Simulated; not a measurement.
## Electronic structure of H$_{2}$O···PH$_{3}$ in real space

The calculation's input:

```
crystal:
  periodic: [false, false, false]
  atoms:
    - {symbol: O, position_ang: [0.187217, -0.026523, -2.426277]}
    - {symbol: H, position_ang: [-0.471463, 0.587689, -2.756662]}
    - {symbol: H, position_ang: [0.082201, -0.011878, -1.467171]}
    - {symbol: P, position_ang: [0.002707, -0.078904, 1.101952]}
    - {symbol: H, position_ang: [-1.019115, -0.665946, 1.888771]}
    - {symbol: H, position_ang: [0.175946, 1.032139, 1.964335]}
    - {symbol: H, position_ang: [1.042407, -0.836577, 1.695052]}
basis:
  gaussian: {orbitals: "def2-TZVPPD.json"}
hamiltonian: {xc: pbe0, dispersion: d4}
output: {orbitals: {seedname: orbitals}}
```

Launched as:

```sh
dft run in.yaml --threads 2 --pin off --events-out ev --progress --plain --max-ram 5222MiB
```

Geometry: PBE0-D4/def2-TZVP.

All numbers below come from RKS PBE0-D4/def2-TZVPPD.

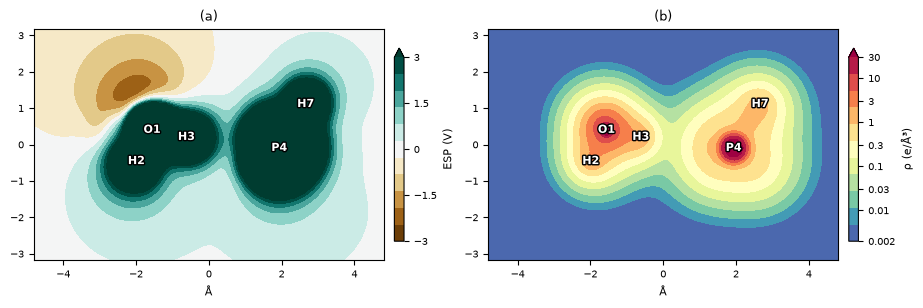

Figure 1. (a) molecular electrostatic potential; (b) total electron density on the plane of atoms H2, O1 and H3.

What do the fields say about this system?

Answer. The section cuts through O, H and P sites.
P4···H3 (2.57 Å): the density falls to about 0.1 e/Å³ on the way.
O–H (0.96 Å): ρ at the midpoint is about 3.8 e/Å³.
P–H (1.42 Å): the density is about 1.1 e/Å³ at the midpoint.
Outside the dense part of the complex the potential is most negative (−2.3 V) near O1.

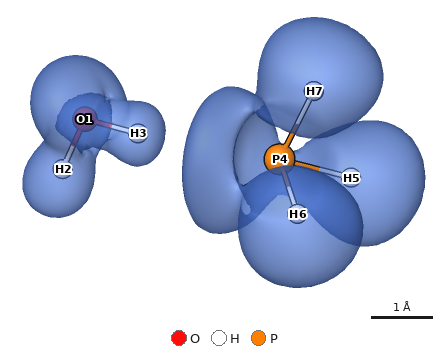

Figure 2. Isosurface of the electron localisation function at 0.75 (blue), seen at a tilt. Only the valence region is drawn (cores and ρ < 0.01 e/Å³ removed).

Where are the electrons localised?

Answer. The ELF exceeds this value in one joined region spread over several atoms (H, O), in which their bonds and any lone pairs are merged and one joined region spread over several atoms (H, P), in which their bonds and any lone pairs are merged. Along the contacts the grid gives the following. P4···H3 (2.57 Å): the ELF dips to about 0.10 between them. O–H (0.96 Å): the ELF climbs to about 1 towards the hydrogen, as it does in any bond to H; a covalent bond by its length.

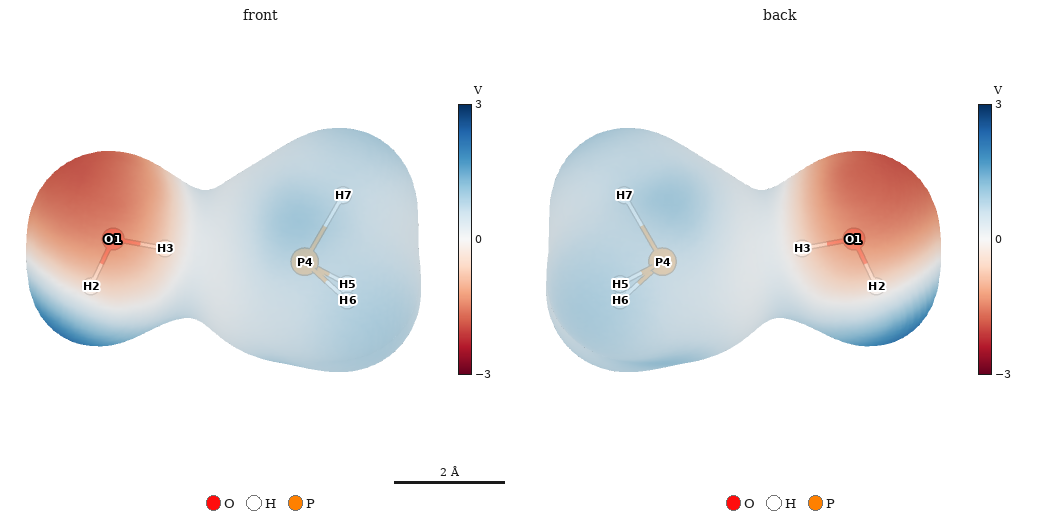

Figure 3. The molecular electrostatic potential painted on the density surface at 0.002 e/bohr³, seen from the front and from behind; red is negative and blue positive.

Describe the electrostatic potential map.

Answer. The most negative region (about −1.9 V) lies over O1, the most positive (about +2.0 V) over H2. O1 is a likely acceptor of a hydrogen bond.

Time and hardware: the PBE0-D4/def2-TZVPPD run behind this (7 atoms in its input) took 1.8 s of wall time on 2 threads of Arm Neoverse V2. The host was shared, and the program was a development build.
